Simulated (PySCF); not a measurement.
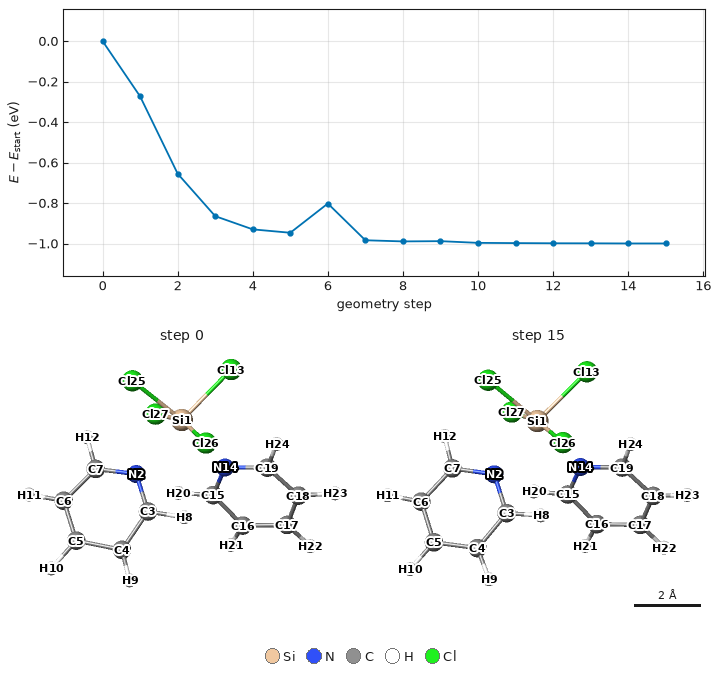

First and last geometry of a relaxation of C10H10Cl4N2Si, with the history of the run. Style: ball-and-stick. Shown at a tilt.

The start comes from GFN2-xTB. Its atoms were then displaced at random by about 0.03 Å.

Theory: PBE0-D3(BJ)/def2-SVP geometry optimisation, gas phase (PySCF 2.14.0, density-fitted response routines). 

Question: What do the curves and the structures tell?

Answer: It converged. After 15 geometry steps the energy has fallen by 0.999 eV. The atom that moves furthest after the best rigid fit is H23 (0.14 Å). Largest moves by element: H 0.14 Å, C 0.09 Å, Cl 0.09 Å, Si 0.08 Å, N 0.06 Å. Some distances before and after: Si1–Cl27 2.115 → 2.191 Å, C18–H23 1.164 → 1.091 Å, Si1–N2 2.158 → 2.087 Å, C4–C5 1.459 → 1.392 Å. Among the angles between lasting bonds that change: C3–C4–H9 128.9° → 119.5°, C4–C3–H8 113.3° → 121.9°, C3–C4–C5 111.1° → 118.8°. The run took 18 min on 2 threads of Intel(R) Xeon(R) Platinum 8488C, with other jobs on the host.
